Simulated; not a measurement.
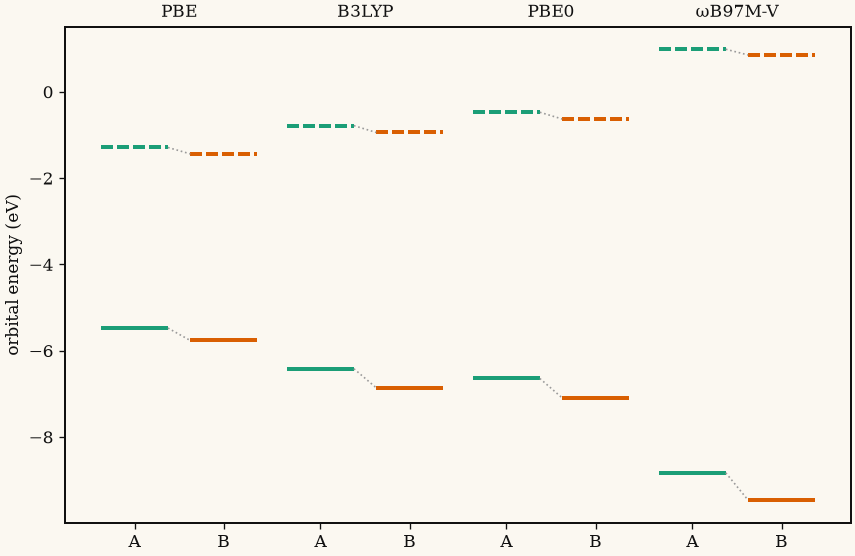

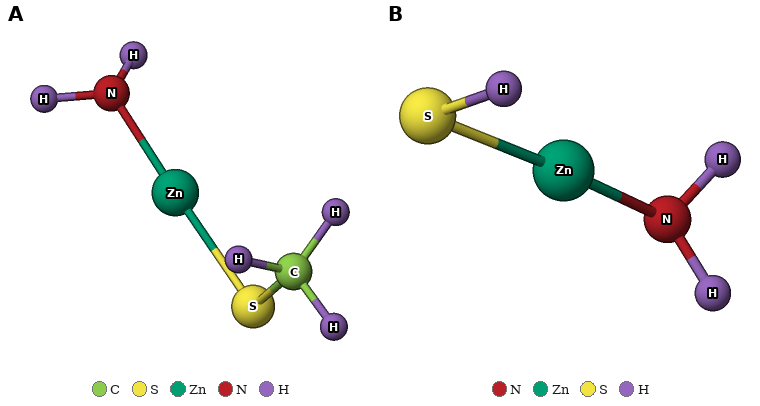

One change: A, CH₅NSZn (SMILES C[S][Zn][NH2]), becomes B, ZnNH₃S (SMILES [NH2][Zn][SH]). CH₃ on S is replaced by H. HOMO (solid) and LUMO (dashed) computed in def2-TZVPP at PBE0-D4/def2-TZVP geometries, both minima by their frequencies, gas phase. Empty levels above zero depend strongly on the basis.

What does the change do to HOMO and LUMO?

Answer. PBE: the HOMO falls by 0.29 eV, the LUMO falls by 0.15 eV, and the separation goes from 4.19 to 4.33 eV. B3LYP: the HOMO falls by 0.44 eV, the LUMO falls by 0.16 eV, and the separation goes from 5.64 to 5.92 eV. PBE0: the HOMO falls by 0.45 eV, the LUMO falls by 0.16 eV, and the separation goes from 6.17 to 6.46 eV. ωB97M-V: the HOMO falls by 0.63 eV, the LUMO falls by 0.13 eV, and the separation goes from 9.82 to 10.32 eV.

Do the functionals agree on the effect?

Answer. They agree on the direction for both levels; the HOMO shift lies between −0.63 and −0.29 eV and the LUMO shift between −0.16 and −0.13 eV, while the separations themselves differ by up to 6.0 eV between functionals.

Note: one conformer of each flexible molecule.
